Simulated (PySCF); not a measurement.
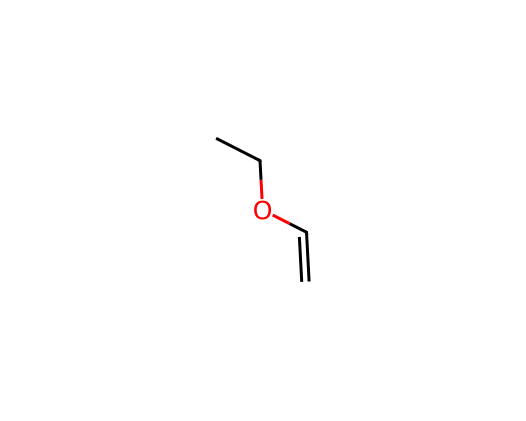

Computed geometry: PBE0-D3(BJ)/def2-SVP optimisation. No frequency run is at hand to confirm it as a minimum. Properties computed with LC-wPBE/def2-SVPD, gas phase (PySCF 2.14.0). Excitations: vertical, linear response.

Give the lowest vertical singlet excitation at this level.

Answer. 7.18 eV.

Estimate the HOMO energy (Kohn–Sham orbital).

Answer. −9.38 eV.

Estimate the mean static polarisability.

Answer. 54.7 bohr³.

What is the dipole moment?

Answer. 1.03 D.

Run time: the TDDFT LC-wPBE/def2-SVPD run behind this (13 atoms in its input) took 50 s of wall time on one thread of Arm Neoverse V1, with a peak memory of 0.61 GiB. The host was shared with other jobs, which can slow a run.
